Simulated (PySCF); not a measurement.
# Frequency calculation, with input and output: C$_{2}$H$_{2}$F$_{2}$

- system: C$_{2}$H$_{2}$F$_{2}$
- method: PBE0/pcSseg-1 displacements along normal modes, gas phase (PySCF 2.14.0)

The input sets isotopic masses.

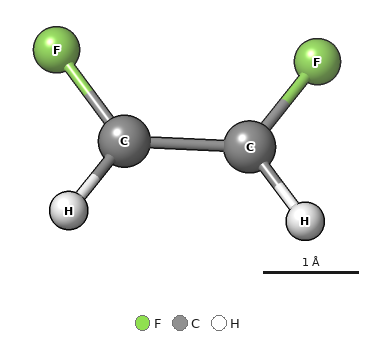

The structure as given in the input (ball-and-stick view, seen at a tilt).

Results in brief

- outcome: converged
- wavenumbers, lowest and highest: 231 and 3247 cm⁻¹
- hardware: 1 CPU thread, shared host
- wall time: 93 s
- peak memory: 0.43 GiB

Input file
```
{"job": {"xc": "PBE0", "basis": "pcSseg-1", "grid": 2, "temperatures": [298.15, 700], "kind": "vib", "mass_numbers": [19, 13, 12, 19, 2, 1]}, "charge": 0, "multiplicity": 1}
F      1.401111     1.013412    -0.167518
C      0.661415    -0.081295     0.004604
C     -0.660180    -0.054671    -0.000721
F     -1.353633     1.069000    -0.178844
H      1.230481    -0.994399     0.149019
H     -1.266705    -0.944086     0.138980
```

The first line tells a small driver script what to run in PySCF; the rest is the geometry in Å.

Launched with:
```bash
OMP_NUM_THREADS=1 python <driver script> task.json out
```

Output
```
mode    cm-1    km/mol   phi_rrr   E(+)/cm-1  E(-)/cm-1
  1    231.29     2.39      23.3      42.72      41.05
  2    483.35     0.20      -0.5      87.01      87.25
  3    648.61    16.09      -0.3     118.75     118.06
  4    764.21    28.63     -11.4     137.16     137.99
  5    840.20    16.11       0.8     155.65     156.07
  6    905.56     5.47       5.9     163.80     163.18
  7   1058.87    84.79     204.0     198.28     183.39
  8   1203.72   130.68    -270.8     207.42     226.74
  9   1347.65    46.40     -32.9     242.22     244.32
 10   1748.88    60.25     296.7     325.91     304.59
 11   2389.55     3.73   -1174.1     390.59     475.02
 12   3246.89     4.93    1946.2     659.57     519.96
```

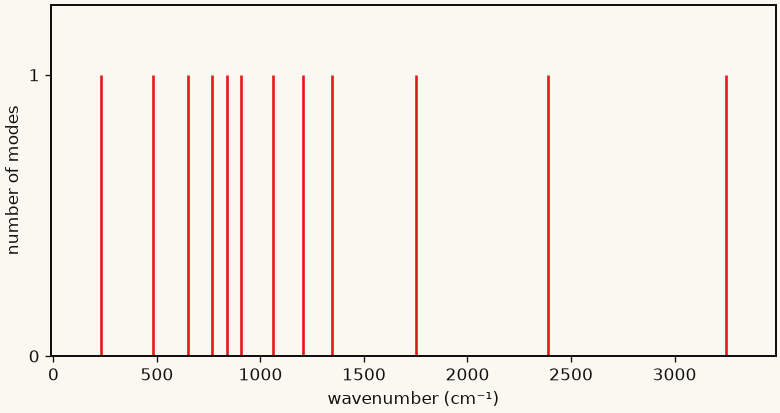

Harmonic vibrational wavenumbers from the force constants; neighbouring modes closer than 14 cm⁻¹ are counted in one stick. 12 modes from 231 to 3247 cm⁻¹, none imaginary.

Hardware: one thread of Intel Xeon Platinum 8488C. The machine was shared with other jobs.
